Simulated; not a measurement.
# Slab bands of 1T-PdTe2, 2 layers

Aim: the slab bands of 1T-PdTe2, 2 layers, with their weight on the outer layers.

Program: an electronic-structure code. Level of theory: plane-wave DFT, PBE-D3(BJ), built-in PAW, in the first sound run; inputs show where later runs differ. Results are calculated unless marked as measured.

**1. The structure**

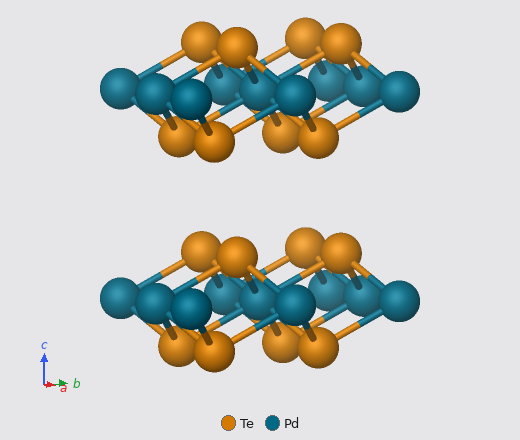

The cell as given, from the side, with the c axis up (tellurium orange, palladium blue). 2×2×1 cells are drawn. Some periodic images of atoms are drawn too.

The cell holds 6 atoms: 4 Te and 2 Pd. Its edges and angles: a = 4.030 Å, b = 4.030 Å, c = 47.782 Å, α = 90.0°, β = 90.0°, γ = 120.0°. Vacuum lies along c.

**2. Relaxing the slab**

The starting cell is a guess, so the in-plane lattice and the atoms are relaxed first, with the slab cut off from its images along the normal.

File input.yaml:

```yaml
crystal:
  lattice:
    - [4.03, 0.0, 0.0]
    - [-2.015, 3.4900823773, 0.0]
    - [0.0, 0.0, 47.7819959333]
  atoms:
    - { symbol: Te, position: [0.6666666667, 0.3333333333, 0.4122891816] }
    - { symbol: Pd, position: [0.0, 0.0, 0.4388786733] }
    - { symbol: Te, position: [0.3333333333, 0.6666666667, 0.465468165] }
    - { symbol: Te, position: [0.6666666667, 0.3333333333, 0.534531835] }
    - { symbol: Pd, position: [0.0, 0.0, 0.5611213267] }
    - { symbol: Te, position: [0.3333333333, 0.6666666667, 0.5877108184] }
  periodic: [true, true, false]
kpoints:
  mp_grid: { grid: [12, 12, 1] }
hamiltonian:
  xc: pbe
  dispersion: d3bj
scf:
  occupations: { method: fermi_dirac, width: 0.1 }
  convergence: { dr2_threshold: 1.0e-09 }
relax:
  f_tol: 0.01
  max_steps: 60
  cell: {}
output:
  write_potential: true
  write_density: true
  volumetric_format: npy
```

On the command line:

```
$ dft run input.yaml --threads 4 --pin off --max-ram 6144MiB --backend cpu --events-out ev --progress --plain --runs-dir out
```

Numbers of over 12 decimals in the logs are rounded to 6 here.

Output:

```text
Warning: relax.cell: scf.convergence.dr2_threshold = 1e-9 eV is looser than the 1.77568497074e-10 eV advised for a relaxation that steers and ends on the stress (1e-10 eV for each atom of the cell: 6, times the square of relax.cell.stress_2d_tol = 0.05 N/m over 18.4 Å (the atoms' height at the walk's start and 5 Å past either face), 2.720e-2 GPa, over a crystal's default 0.05). What an SCF threshold leaves in a stress goes as its square root, and in the free energy as the threshold itself, and one threshold admits the most on a small cell: [figures from the program's tests cut] Set scf.convergence.dr2_threshold to 1.77568497074e-10 eV or tighter. [rest of the remark cut]
Engine: dft, aarch64-unknown-linux-gnu
Pseudopotentials: kind: paw
Pseudopotential: Te, paw, valence charge 16, recommended cutoff 420 eV (normal), Te.paw
Pseudopotential: Pd, paw, valence charge 18, recommended cutoff 420 eV (normal), Pd.paw
Functional definition: PBE
  parameter kappa = 0.804
  parameter beta = 0.066725
  exchange = pbe_x(kappa = kappa, mu = beta*pi^2/3)
  correlation = pbe_c(beta = beta)
Crystal: 6 atoms, lattice volume = 672.055 Å³
Basis set: ecut = 420 eV, 13215 PW (Γ), exchange–correlation on 54×54×640 points (8 copies of the dense FFT grid, shifted against one another)
Bands: 60, of which v1, the nominal top of the filled ones, is band 50 counted from 1 (49 counted from 0)
Symmetry: 12 space group operations
Space group: P-3m1 (ITA 164), of the structure as read, at distance tolerance 8.8e-5 Å
k-points: 19 of 144
Non-local potential: Te, projectors of the file, l = 0: 2, l = 1: 2, l = 2: 2, l = 3: 2
Non-local potential: Pd, projectors of the file, l = 0: 2, l = 1: 2, l = 2: 2, l = 3: 1
PAW form: soft (Blöchl's): semilocal exchange-correlation on the pseudo side does not see the compensation charge
PAW one-centre angular grid: Te, 590 points (default); XC on 64 Gauss nodes
PAW one-centre angular grid: Pd, 590 points (default); XC on 64 Gauss nodes
Initial density: superposition of atomic densities (neutral atoms: chi_scale 0, normalization atom), corrected by the library's trained network
Initial wavefunctions: pseudopotential atomic-orbital guess
Functional: x = pbe(κ = 0.804, μ = 0.219515), c = pbe(β = 0.066725)
SCF iter   1: F=—  HF=-41869.278033 eV  |F-HF|=—  |Δ(HF+E_count)|=         —  Δρ=1.17e-3  dr2=1.30e-2  ethr=1.77e-3  ⟨swp⟩=18.0  Hψ=7834  notcnv=0  defer=21
preconditioner: auto → LDOS  [metal: Δε(μ)=0.026 eV  Ē_g=8.466 eV  σ=0.100 eV  W_gap=0.06  n_scr=108 (ndim 8)  ℏωp=9.5 eV  f_vac=0.744  D(μ)=2.41/eV (n_scr^D=12)  β→1.0]
SCF iter   2: F=—  HF=-41869.273609 eV  |F-HF|=—  |Δ(HF+E_count)|=   4.42e-3  Δρ=9.70e-4  dr2=9.31e-3  ethr=1.30e-5  ⟨swp⟩=3.8  Hψ=3059  notcnv=0  defer=34
SCF iter   3: F=—  HF=-41869.272752 eV  |F-HF|=—  |Δ(HF+E_count)|=   8.58e-4  Δρ=1.08e-4  dr2=7.12e-5  ethr=9.31e-6  ⟨swp⟩=3.6  Hψ=2508  notcnv=0  defer=34
SCF iter   4: F=—  HF=-41869.272836 eV  |F-HF|=—  |Δ(HF+E_count)|=   8.46e-5  Δρ=2.89e-5  dr2=5.72e-6  ethr=7.12e-8  ⟨swp⟩=3.3  Hψ=2522  notcnv=0  defer=34
SCF iter   5: F=—  HF=-41869.272924 eV  |F-HF|=—  |Δ(HF+E_count)|=   8.74e-5  Δρ=1.00e-5  dr2=1.03e-6  ethr=5.72e-9  ⟨swp⟩=3.4  Hψ=2684  notcnv=0  defer=31
SCF iter   6: F=—  HF=-41869.272924 eV  |F-HF|=—  |Δ(HF+E_count)|=   1.58e-7  Δρ=2.60e-6  dr2=7.21e-8  ethr=1.03e-9  ⟨swp⟩=2.7  Hψ=2203  notcnv=0  defer=31
SCF iter   7: F=—  HF=-41869.272924 eV  |F-HF|=—  |Δ(HF+E_count)|=   3.24e-7  Δρ=8.15e-7  dr2=6.50e-9  ethr=7.21e-11  ⟨swp⟩=3.2  Hψ=2101  notcnv=0  defer=31
SCF iter   8: F=-41869.272924 eV  HF=-41869.272924 eV  |F-HF|=1.70e-9  |Δ(HF+E_count)|=   3.56e-8  Δρ=2.71e-7  dr2=7.36e-10  ethr=1.00e-12  ⟨swp⟩=12.7  Hψ=8803  notcnv=0
SCF 1 converged in 8 iterations: F = -41869.272924 eV  dr2 = 7.36e-10
  greatest PAW one-centre occupation: 0.999 electrons in one spin orbital (limit 2), on the Pd atom at site 4 (counted from 0), in its partial waves of l = 0
relax step   1: F+E_penalty+E_count = -41869.27292430 eV  Δ(F+E_penalty+E_count) = +0.000e0 eV  max|allowed force component| = 1.142e0 eV/Å  Δτ_max = 0.0000 Å  P = +3.187 N/m  Ω = 672.055 Å³  fix = [c, alpha, beta]  reactions: c +0.000 N/m  (8 SCF iters, accepted)
Crystal: 6 atoms, lattice volume = 673.065 Å³
Initial density: handed on by an earlier stage of this run
Initial wavefunctions: those handed on with the density
iter 1 solved again at ethr=9.45e-5 eV; its pass at ethr=3.10e-3 eV (dr2=9.45e-2 eV) is discarded
SCF iter   1: F=—  HF=-41869.528482 eV  |F-HF|=—  |Δ(HF+E_count)|=         —  Δρ=4.72e-3  dr2=9.59e-2  ethr=9.45e-5  ⟨swp⟩=3.5  Hψ=6601  notcnv=0
preconditioner: auto → LDOS  [metal: Δε(μ)=0.057 eV  Ē_g=8.126 eV  σ=0.100 eV  W_gap=0.14  n_scr=108 (ndim 8)  ℏωp=9.5 eV  f_vac=0.738  D(μ)=3.10/eV (n_scr^D=12)  β→1.0]
SCF iter   2: F=—  HF=-41869.532073 eV  |F-HF|=—  |Δ(HF+E_count)|=   3.59e-3  Δρ=2.29e-3  dr2=7.43e-2  ethr=9.45e-5  ⟨swp⟩=3.2  Hψ=2816  notcnv=0
SCF iter   3: F=—  HF=-41869.518243 eV  |F-HF|=—  |Δ(HF+E_count)|=   1.38e-2  Δρ=5.16e-4  dr2=3.20e-3  ethr=7.43e-5  ⟨swp⟩=3.8  Hψ=2647  notcnv=0  defer=2
SCF iter   4: F=—  HF=-41869.517822 eV  |F-HF|=—  |Δ(HF+E_count)|=   4.21e-4  Δρ=1.14e-4  dr2=7.59e-5  ethr=3.20e-6  ⟨swp⟩=3.9  Hψ=2782  notcnv=0  defer=5
SCF iter   5: F=—  HF=-41869.517900 eV  |F-HF|=—  |Δ(HF+E_count)|=   7.78e-5  Δρ=2.94e-5  dr2=7.30e-6  ethr=7.59e-8  ⟨swp⟩=3.1  Hψ=2434  notcnv=0  defer=5
SCF iter   6: F=—  HF=-41869.517991 eV  |F-HF|=—  |Δ(HF+E_count)|=   9.07e-5  Δρ=1.17e-5  dr2=1.20e-6  ethr=7.30e-9  ⟨swp⟩=3.0  Hψ=2354  notcnv=0  defer=5
SCF iter   7: F=—  HF=-41869.517992 eV  |F-HF|=—  |Δ(HF+E_count)|=   1.62e-6  Δρ=3.56e-6  dr2=1.15e-7  ethr=1.20e-9  ⟨swp⟩=3.0  Hψ=2354  notcnv=0  defer=5
SCF iter   8: F=—  HF=-41869.517992 eV  |F-HF|=—  |Δ(HF+E_count)|=   1.69e-7  Δρ=9.13e-7  dr2=6.64e-9  ethr=1.15e-10  ⟨swp⟩=3.9  Hψ=2722  notcnv=0  defer=5
SCF iter   9: F=-41869.517992 eV  HF=-41869.517992 eV  |F-HF|=3.39e-8  |Δ(HF+E_count)|=   2.13e-7  Δρ=2.77e-7  dr2=4.63e-10  ethr=1.00e-12  ⟨swp⟩=11.8  Hψ=8207  notcnv=0
SCF 2 converged in 9 iterations: F = -41869.517992 eV  dr2 = 4.63e-10
relax step   2: F+E_penalty+E_count = -41869.51799230 eV  Δ(F+E_penalty+E_count) = -2.451e-1 eV  max|allowed force component| = 4.678e-1 eV/Å  Δτ_max = 0.1948 Å  P = -4.357 N/m  Ω = 673.065 Å³  energy of the carried Pulay correction = -5.544e-5 eV  fix = [c, alpha, beta]  reactions: c -0.000 N/m  (9 SCF iters, accepted)
Crystal: 6 atoms, lattice volume = 657.973 Å³
[...]
relax step   5: F+E_penalty+E_count = -41869.76337375 eV  Δ(F+E_penalty+E_count) = -3.441e-2 eV  max|allowed force component| = 6.807e-2 eV/Å  Δτ_max = 0.0947 Å  P = +0.102 N/m  Ω = 656.736 Å³  energy of the carried Pulay correction = +8.515e-4 eV  fix = [c, alpha, beta]  reactions: c +0.000 N/m  (9 SCF iters, accepted)
[...]
relax step   6: F+E_penalty+E_count = -41869.76962324 eV  Δ(F+E_penalty+E_count) = -6.249e-3 eV  max|allowed force component| = 2.271e-2 eV/Å  Δτ_max = 0.0502 Å  P = +0.188 N/m  Ω = 658.337 Å³  energy of the carried Pulay correction = +7.616e-4 eV  fix = [c, alpha, beta]  reactions: c +0.000 N/m  (9 SCF iters, accepted)
[...]
relax step   7: F+E_penalty+E_count = -41869.77008972 eV  Δ(F+E_penalty+E_count) = -4.665e-4 eV  max|allowed force component| = 1.307e-2 eV/Å  Δτ_max = 0.0100 Å  P = +0.092 N/m  Ω = 660.316 Å³  energy of the carried Pulay correction = +6.507e-4 eV  fix = [c, alpha, beta]  reactions: c +0.000 N/m  (7 SCF iters, accepted)
[...]
relax step   8: F+E_penalty+E_count = -41869.77016788 eV  Δ(F+E_penalty+E_count) = -7.816e-5 eV  max|allowed force component| = 1.130e-3 eV/Å  Δτ_max = 0.0066 Å  P = +0.030 N/m  Ω = 661.560 Å³  energy of the carried Pulay correction = +5.812e-4 eV  fix = [c, alpha, beta]  reactions: c +0.000 N/m  (6 SCF iters, accepted)
Initial wavefunctions: pseudopotential atomic-orbital guess (no wavefunctions were taken with the density)
iter 1 solved again at ethr=2.43e-6 eV; its pass at ethr=3.10e-3 eV (dr2=2.43e-3 eV) is discarded
SCF iter   1: F=—  HF=-41869.769488 eV  |F-HF|=—  |Δ(HF+E_count)|=         —  Δρ=1.25e-5  dr2=2.20e-7  ethr=2.43e-6  ⟨swp⟩=5.1  Hψ=11117  notcnv=0
eigensolver tolerance schedule: the retry pair's looser diagonalisation over-reported the residual by 11018.57 of it (diagonalisation noise at an unbounded share of the residual, at the tolerance the schedule requests for it); recorded, not acted on — ethr = c·dr2/N_el stays at c = 1.0e-1
preconditioner: auto → LDOS  [metal: Δε(μ)=0.019 eV  Ē_g=8.415 eV  σ=0.100 eV  W_gap=0.05  n_scr=108 (ndim 8)  ℏωp=9.6 eV  f_vac=0.753  D(μ)=3.13/eV (n_scr^D=14)  β→1.0]
SCF iter   2: F=—  HF=-41869.769568 eV  |F-HF|=—  |Δ(HF+E_count)|=   8.05e-5  Δρ=7.05e-6  dr2=2.10e-7  ethr=2.20e-10  ⟨swp⟩=5.7  Hψ=4062  notcnv=0
SCF iter   3: F=—  HF=-41869.769568 eV  |F-HF|=—  |Δ(HF+E_count)|=   1.47e-8  Δρ=2.23e-6  dr2=3.52e-8  ethr=2.10e-10  ⟨swp⟩=2.4  Hψ=2167  notcnv=0
SCF iter   4: F=—  HF=-41869.769568 eV  |F-HF|=—  |Δ(HF+E_count)|=   6.60e-8  Δρ=5.22e-7  dr2=2.29e-9  ethr=3.52e-11  ⟨swp⟩=3.0  Hψ=1851  notcnv=0
iter 5 met the thresholds in force, and the SCF goes on: an eigenvalue changes by 3.19 meV, over its tolerance of 1.05 meV (output.eigenvalues, Limitations)
SCF iter   5: F=-41869.769568 eV  HF=-41869.769568 eV  |F-HF|=2.02e-9  |Δ(HF+E_count)|=  4.15e-10  Δρ=3.09e-7  dr2=5.81e-10  ethr=1.00e-12  ⟨swp⟩=22.1  Hψ=9914  notcnv=0
iter 6 met the thresholds in force, and the SCF goes on: an eigenvalue changes by 2.47 meV, over its tolerance of 1.02 meV (output.eigenvalues, Limitations)
SCF iter   6: F=-41869.769568 eV  HF=-41869.769568 eV  |F-HF|=1.33e-9  |Δ(HF+E_count)|=  8.37e-10  Δρ=6.26e-8  dr2=2.45e-11  ethr=1.00e-12  ⟨swp⟩=8.6  Hψ=7598  notcnv=0
Mixer restart at iter 6: flushing history
SCF iter   7: F=-41869.769568 eV  HF=-41869.769568 eV  |F-HF|=7.42e-10  |Δ(HF+E_count)|=   1.90e-9  Δρ=2.40e-7  dr2=5.94e-10  ethr=1.00e-12  ⟨swp⟩=9.7  Hψ=7132  notcnv=0
SCF 9 converged in 7 iterations: F = -41869.769568 eV  dr2 = 5.94e-10
relax step   9: F+E_penalty+E_count = -41869.76956843 eV  Δ(F+E_penalty+E_count) = +5.995e-4 eV  max|allowed force component| = 1.125e-3 eV/Å  Δτ_max = 0.0000 Å  P = +0.033 N/m  Ω = 661.560 Å³  fix = [c, alpha, beta]  reactions: c +0.000 N/m  stress off target by 3.25e-2 N/m on what of the cell is left free  SCF on the basis re-selected at this cell (its energy is not comparable with the rows above)  (7 SCF iters)
basis re-selected at this cell: Δ(F+E_penalty+E_count) = +5.995e-4 eV, ΔP = +0.003 N/m vs the last step (what re-selecting the basis moved, of the pressure what is left beyond the Pulay correction that the steps carried, after the strain that the cell walked since its last selection, with what the two solves' SCF thresholds leave and, on support functions, any second-order correction that the steps lacked; it is no m [...]
WARN: The output density's exchange-correlation potential varies sharply where the density is thin. Do not read a vacuum level from v_tot or v_xc, or from such a field of the output density. On a cell that repeats whose density bears no net charge and no dipole along the vacuum's axis use v_es (v_loc + v_h of the components); under efield.dipole_correction with no amplitude use v_es + v_field, which holds any externa [...]
SCF converged after 7 iterations
an eigenvalue changed by more than its tolerance at an iteration that met the thresholds in force, so the SCF went on 2 times, its first undamped step at iteration 6: the last check found none over its tolerance
Free energy (F): -41869.769568 eV
Harris-Foulkes:  -41869.769568 eV  (|F-HF|=7.42e-10)
Internal energy: -41869.667204 eV  (E = F + TS)
E sigma→0 (E₀):  -41869.718386 eV
Entropy (-TS):   -0.102365 eV (-17.061 meV/atom)
Fermi energy:    -4.661517 eV
--- Per-component energies (eV) ---
  E_band       = -3116.973952
  E_kinetic    = 1750.788130
  E_local      = -576313.416395  (includes V_loc(G=0)·N_el)
  E_nonlocal   = -808.501220
  E_hartree    = 287637.108965
  E_xc         = -835.593576
  E_vxc        = -841.328675  (∫ρ·V_xc dr)
  E_paw        = -26149.819227  (= ΣΔE_a)
  E_vpaw       = -2178.728726  (= ΣTr[D̂ρ^β])
  E_aug_tail   = -0.000344  (compensation charges beyond the density's cutoff)
  E_ewald      = 272852.347912
  E_disp       = -2.581450  (pairwise vdW)
  E_smearing   = -0.102365  (= −TS)
  E_closure    = -0.000000  (closes the sum)
  Σ components = -41869.769568   (vs F -41869.769568, Δ=0.00e0)
--- Forces (eV/Å), atoms counted from 1 ---
  atom   1  Te    -0.00000000    -0.00000000     0.00028141
  atom   2  Pd    -0.00000000    -0.00000000    -0.00047411
  atom   3  Te    -0.00000000    -0.00000000     0.00112458
  atom   4  Te     0.00000000     0.00000000    -0.00112458
  atom   5  Pd     0.00000000     0.00000000     0.00047411
  atom   6  Te    -0.00000000     0.00000000    -0.00028141
  max |Σ_I F_I| component: 2.89e-19 eV/Å
--- 2D stress c σ (N/m, compression-positive) ---
        0.032541       0.000000       0.000000
       -0.000000       0.032541       0.000000
        0.000000       0.000000       0.000000
  P = ½ c Tr σ = 0.0325 N/m
--- Band table (eV; the first three rows and the last of 19) ---
  k-point 0: bands = [... 46 lower, -5.2069, -4.6203, -4.6203, -3.8078, -3.3765, -3.3765, -2.8079, -2.8079, ... 6 higher]
  k-point 1: bands = [... 46 lower, -5.3192, -4.9642, -4.6876, -3.9671, -3.4702, -3.3844, -3.2139, -2.8290, ... 6 higher]
  k-point 2: bands = [... 46 lower, -5.6279, -5.2274, -4.9341, -4.8780, -4.0114, -3.6404, -3.0744, -2.8539, ... 6 higher]
  k-point 18: bands = [... 46 lower, -7.0639, -6.6712, -6.4126, -6.4126, -4.6551, -4.6551, -3.0470, -3.0470, ... 6 higher]
  the weakly bound empty levels are not read free of the cell's end (no_gap_told)
--- Relaxed structure (8 steps of the walk, 7 accepted, 1 SCFs on fresh bases) ---
  F+E_penalty+E_count = -41869.76956843 eV   max|allowed force component| = 1.125e-3 eV/Å   (the final SCF, on the basis selected at the relaxed cell)
  cell:  # Å, volume = 661.5604 Å³
    - [3.998410, 0, 0]
    - [-1.999205, 3.462724, 0]
    - [0, 0, 47.7819959333]
  atoms:
    - { symbol: Te, position: [0.666667, 0.333333, 0.416861] }
    - { symbol: Pd, position: [6.652364742201148e-18, 0, 0.446459] }
    - { symbol: Te, position: [0.333333, 0.666667, 0.475237] }
    - { symbol: Te, position: [0.666667, 0.333333, 0.524763] }
    - { symbol: Pd, position: [-6.652364742201149e-18, 0, 0.553541] }
    - { symbol: Te, position: [0.333333, 0.666667, 0.583139] }
```

The job ended after 3.1 min (4 threads of Arm Neoverse N1, shared host; peak memory 1.6 GiB).

Relaxation path:

```csv
step,energy less that of the first step (eV),largest force component (eV/Å),volume (Å³)
1,0.0000,1.1420,672.06
2,-0.2451,0.4678,673.06
3,-0.4560,0.1803,657.97
4,-0.4501,0.4953,652.84
5,-0.4905,0.0681,656.74
6,-0.4967,0.0227,658.34
7,-0.4972,0.0131,660.32
8,-0.4972,0.0011,661.56
9*,-0.4966,0.0011,661.56
```

Relaxation steps marked * repeat the geometry before them on a plane-wave basis chosen anew for their cell, so energy and pressure can jump there. Relaxation step 4 was tried and not accepted.

Forces are held to the 12 operations that the run works with; a distortion that breaks them can't arise in this run.

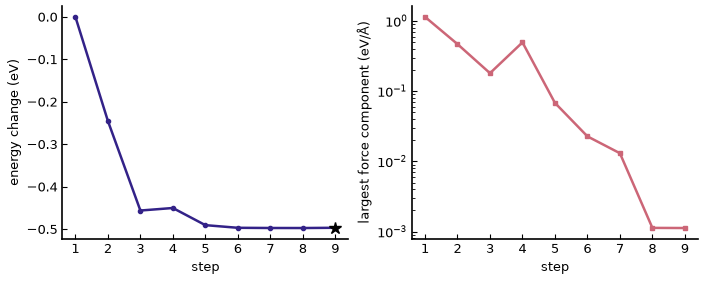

Energy and largest force along the relaxation. Stars mark steps on a basis chosen anew.

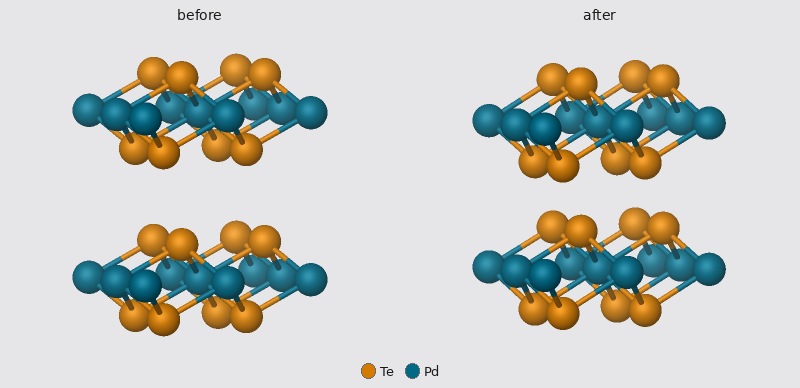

The structure before and after the relaxation, drawn at the same scale.

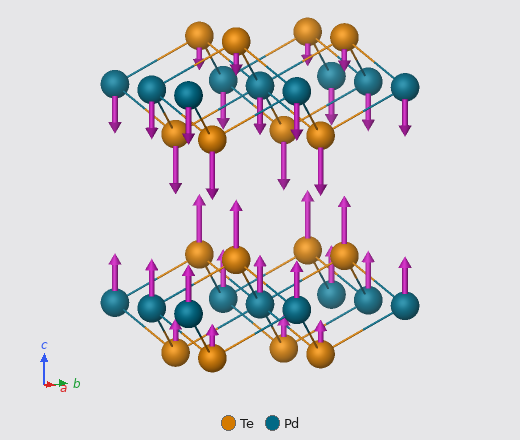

Displacements in the relaxation, exaggerated, measured against the changing cell; the longest in the cell stands for 0.47 Å. 2×2×1 cells are drawn. Some periodic images of atoms are drawn too.

```csv
cell as run,before,after,change
a (Å),4.030,3.998,-0.8 %
b (Å),4.030,3.998,-0.8 %
```

The atoms that moved most (Å, along periodic axes as changes of fractional coordinates times the final cell, across vacuum about the mean position):

```csv
atom,dx,dy,dz,length
Te4,0.000,0.000,-0.467,0.467
Te3,0.000,0.000,0.467,0.467
Pd2,0.000,0.000,0.362,0.362
Pd5,0.000,0.000,-0.362,0.362
Te6,0.000,0.000,-0.218,0.218
Te1,0.000,0.000,0.218,0.218
```

The relaxed structure:

```cif
data_structure
_symmetry_space_group_name_H-M 'P 1'
_symmetry_Int_Tables_number 1
_cell_length_a 3.9984
_cell_length_b 3.9984
_cell_length_c 47.7820
_cell_angle_alpha 90.000
_cell_angle_beta 90.000
_cell_angle_gamma 120.000
_cell_volume 661.56
loop_
_atom_site_label
_atom_site_type_symbol
_atom_site_fract_x
_atom_site_fract_y
_atom_site_fract_z
_atom_site_occupancy
Te1 Te 0.66667 0.33333 0.41686 1
Pd2 Pd 0.00000 0.00000 0.44646 1
Te3 Te 0.33333 0.66667 0.47524 1
Te4 Te 0.66667 0.33333 0.52476 1
Pd5 Pd 0.00000 0.00000 0.55354 1
Te6 Te 0.33333 0.66667 0.58314 1
```

Numbers from this step:

```
energy at zero smearing : -41869.7184 eV
```

The lattice constant a goes from 4.030 to 3.998 Å.

[end of part 1 of 3]

[Logs are printed without paths, hosts, clocks, repeated set-up lines and the standing remarks that a program may print on its own settings, such as how far it seeks lower states.]

[Hosts, paths, dates, database ids (printed as entryN), source tags and the programs' standing remarks are cut or masked in the printed files.]

[Maps of the electrostatic potential energy from the program leave out the sawtooth potential of an applied field or a dipole correction, so their vacuum need not be flat; planar profiles and work functions include it.]
